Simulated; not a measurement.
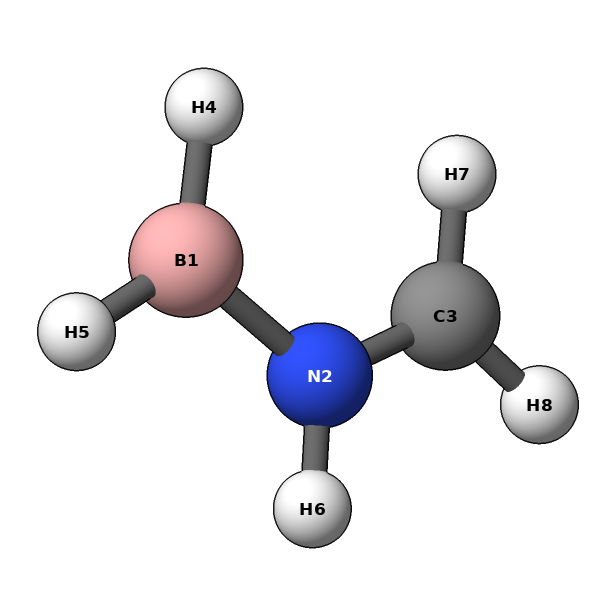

The questions are on Mulliken charges. State: charge +1, singlet. The geometry was computed by an optimisation with PBE0-D4/def2-TZVP. No frequency run is at hand to confirm it as a minimum. Level of theory: RKS PBE0-D4/def2-TZVP.

List the Mulliken charges.

```tsv
atom	value (e)
B1	0.09
N2	−0.13
C3	0.06
H4	0.09
H5	0.12
H6	0.30
H7	0.23
H8	0.23
```

Mulliken values depend strongly on the basis set and can even reverse the polarity of a bond.

Timing: the PBE0-D4/def2-TZVP relaxation behind this (8 atoms in its input) took 12 s of wall time on 2 threads of Arm Neoverse V1. The host was shared, and the program was a development build.
